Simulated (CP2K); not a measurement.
# CH4AlNS (SMILES C=[N][AlH][SH]): GFN1-xTB

What is the energy difference between two shapes of CH4AlNS at GFN1-xTB? 

The calculation is run with CP2K 2026.2.

1 further run of the same task is left out (it didn't finish).

**1. The molecule**

The species is CH4AlNS (8 atoms), meant as a singlet with charge 0. As SMILES, `C=[N][AlH][SH]`. The shape comes from GFN2-xTB, which is rough for such elements, and wasn't checked as a minimum. This is one conformer, not always the lowest.

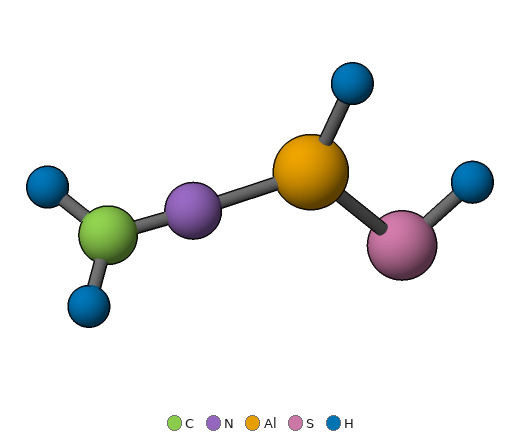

The structure, seen from a chosen angle (carbon green, nitrogen purple, aluminium amber, sulfur pink, hydrogen blue).

**2. A single-point energy at GFN1-xTB**

The input, molecule.pdb:

```
HETATM    1 C    MOL A   1      -0.634   1.950  -0.171  1.00  0.00           C
HETATM    2 N    MOL A   1      -0.114   0.817  -0.095  1.00  0.00           N
HETATM    3 Al   MOL A   1       0.553  -0.817  -0.072  1.00  0.00          AL
HETATM    4 S    MOL A   1      -0.421  -2.466   0.988  1.00  0.00           S
HETATM    5 H    MOL A   1      -0.919   2.404  -1.126  1.00  0.00           H
HETATM    6 H    MOL A   1      -0.832   2.562   0.715  1.00  0.00           H
HETATM    7 H    MOL A   1       1.838  -1.138  -0.829  1.00  0.00           H
HETATM    8 H    MOL A   1       0.528  -3.314   0.589  1.00  0.00           H
END
```

The input, mol.inp:

```
&GLOBAL
   PROJECT_NAME mol
   RUN_TYPE ENERGY
   PRINT_LEVEL MEDIUM
&END GLOBAL

&FORCE_EVAL
   METHOD QUICKSTEP
   &DFT
      ! Quickstep
      &QS
         METHOD XTB
         EPS_DEFAULT 1.0E-10
         &XTB
            GFN_TYPE 1
            CHECK_ATOMIC_CHARGES F
         &END XTB
      &END QS
      ! isolated system
      &POISSON
         PERIODIC NONE
         POISSON_SOLVER ANALYTIC
      &END POISSON
      &SCF
         SCF_GUESS ATOMIC
         EPS_SCF 1.0E-06
         MAX_SCF 150
         &DIAGONALIZATION
            ALGORITHM STANDARD
         &END DIAGONALIZATION
         &MIXING
            METHOD BROYDEN_MIXING
            ALPHA 0.2
            NBUFFER 8
         &END MIXING
      &END SCF
      ! extra output
      &PRINT
         &MOMENTS
            PERIODIC F
            REFERENCE COM
            MAX_MOMENT 1
         &END MOMENTS
         &MO ON
            ENERGIES T
            OCCUPATION_NUMBERS T
            NDIGITS 6
            &EACH
               QS_SCF 0
            &END EACH
            ADD_LAST NUMERIC
         &END MO
         &HIRSHFELD OFF
         &END HIRSHFELD
      &END PRINT
   &END DFT
   &SUBSYS
      ! vacuum box
      &CELL
         ABC 18.8 21.9 18.1
         PERIODIC NONE
      &END CELL
      &TOPOLOGY
         COORD_FILE_NAME molecule.pdb
         COORD_FILE_FORMAT PDB
         CONN_FILE_FORMAT OFF
         &CENTER_COORDINATES
         &END CENTER_COORDINATES
      &END TOPOLOGY
   &END SUBSYS
&END FORCE_EVAL
```

Launch:

```bash
$ OMP_NUM_THREADS=1 cp2k.psmp -i mol.inp > mol.out 2>&1
```

The program printed:

```text
CP2K| version string:                                       CP2K version 2026.2
[...]
 GLOBAL| Method name                                                        CP2K
[...]
 GLOBAL| Run type                                                         ENERGY
[...]
                             - Atoms:                                          8
[...]
                             - Spherical basis functions:                     34
[...]
 Number of electrons:                                                         22
[...]
     1 NoMix/Diag. 0.20E+00    0.0     1.06392054       -12.3182439443 -1.23E+01
[...]
    49 Broy./Diag. 0.20E+00    0.0     0.00000033       -12.4553999730  1.34E-06
  *** SCF run converged in    49 steps ***
[...]
 TB_DIPOLE| Moment [Debye]          0.58996432      -0.78056733      -0.24987616
 TB_DIPOLE| Derivative [a.u.]       0.00000000       0.00000000       0.00000000
[...]
 ENERGY| Total FORCE_EVAL ( QS ) energy [hartree]            -12.455399973002677
[...]
```

It took 0.61 s on 1 thread of Arm Neoverse N1, shared host; peak memory 0.15 GiB.

**3. The distorted shape, same level**

The input, molecule.pdb:

```
HETATM    1 C    MOL A   1      -0.656   1.939  -0.177  1.00  0.00           C
HETATM    2 N    MOL A   1      -0.107   0.809  -0.082  1.00  0.00           N
HETATM    3 Al   MOL A   1       0.554  -0.798  -0.032  1.00  0.00          AL
HETATM    4 S    MOL A   1      -0.444  -2.446   0.980  1.00  0.00           S
HETATM    5 H    MOL A   1      -0.881   2.406  -1.135  1.00  0.00           H
HETATM    6 H    MOL A   1      -0.824   2.570   0.712  1.00  0.00           H
HETATM    7 H    MOL A   1       1.856  -1.143  -0.823  1.00  0.00           H
HETATM    8 H    MOL A   1       0.551  -3.302   0.583  1.00  0.00           H
END
```

The input, gas.inp:

```
&GLOBAL
   PROJECT_NAME gas
   RUN_TYPE ENERGY
   PRINT_LEVEL MEDIUM
&END GLOBAL

&FORCE_EVAL
   METHOD QS
   &DFT
      CHARGE 0
      MULTIPLICITY 1
      &QS
         METHOD XTB
         EPS_DEFAULT 1.0E-10
         &XTB
            GFN_TYPE 1
            CHECK_ATOMIC_CHARGES F
         &END XTB
      &END QS
      &POISSON
         PERIODIC NONE
         POISSON_SOLVER ANALYTIC
      &END POISSON
      &SCF
         SCF_GUESS ATOMIC
         EPS_SCF 1.0E-06
         MAX_SCF 150
         &DIAGONALIZATION
            ALGORITHM STANDARD
         &END DIAGONALIZATION
         &MIXING
            METHOD BROYDEN_MIXING
            ALPHA 0.2
            NBUFFER 8
         &END MIXING
      &END SCF
      &PRINT
         &MOMENTS
            PERIODIC F
            REFERENCE COM
            MAX_MOMENT 1
         &END MOMENTS
         &MO ON
            ENERGIES T
            OCCUPATION_NUMBERS T
            NDIGITS 6
            &EACH
               QS_SCF 0
            &END EACH
            ADD_LAST NUMERIC
         &END MO
         &HIRSHFELD OFF
         &END HIRSHFELD
      &END PRINT
   &END DFT
   &SUBSYS
      &CELL
         ABC [angstrom] 18.7 21.9 18.1
         PERIODIC NONE
      &END CELL
      &TOPOLOGY
         COORD_FILE_NAME molecule.pdb
         COORD_FILE_FORMAT PDB
         CONN_FILE_FORMAT OFF
         &CENTER_COORDINATES
         &END CENTER_COORDINATES
      &END TOPOLOGY
   &END SUBSYS
&END FORCE_EVAL
```

Launch:

```bash
$ OMP_NUM_THREADS=1 cp2k.psmp -i gas.inp > gas.out 2>&1
```

The program printed:

```text
CP2K| version string:                                       CP2K version 2026.2
[...]
 GLOBAL| Method name                                                        CP2K
[...]
 GLOBAL| Run type                                                         ENERGY
[...]
                             - Atoms:                                          8
[...]
                             - Spherical basis functions:                     34
[...]
 Number of electrons:                                                         22
[...]
     1 NoMix/Diag. 0.20E+00    0.0     1.10500069       -12.3150289069 -1.23E+01
[...]
    55 Broy./Diag. 0.20E+00    0.0     0.00000065       -12.4535548057  5.08E-07
  *** SCF run converged in    55 steps ***
[...]
 TB_DIPOLE| Moment [Debye]          0.46798556      -0.66012508      -0.16818873
 TB_DIPOLE| Derivative [a.u.]       0.00000000       0.00000000       0.00000000
[...]
 ENERGY| Total FORCE_EVAL ( QS ) energy [hartree]            -12.453554805697458
[...]
```

It took 0.65 s on 1 thread of Arm Neoverse N1, shared host; peak memory 0.15 GiB.

**4. Outcome**

At GFN1-xTB:

| quantity | value |
| --- | --- |
| first shape: total energy | -12.45540 Eh |
| first shape: dipole moment (from atomic charges alone) | 1.01 D |
| first shape: HOMO energy | -9.87 eV |
| first shape: dispersion energy | -6.21 kJ/mol |
| distorted shape: total energy | -12.45355 Eh |
| distorted shape: dipole moment (from atomic charges alone) | 0.83 D |
| distorted shape: HOMO energy | -9.94 eV |
| distorted shape: dispersion energy | -6.23 kJ/mol |
| energy change with the atoms displaced | 0.050 eV |

**Reading.** With the atoms displaced the energy rises by 0.05 eV (4.8 kJ/mol). The first shape isn't relaxed at this level, so the change isn't measured from a minimum. The dipole (first shape) comes from point charges on the atoms alone, without atomic dipoles, so it is partial. The dipole (distorted shape) comes from point charges on the atoms alone, without atomic dipoles, so it is partial.
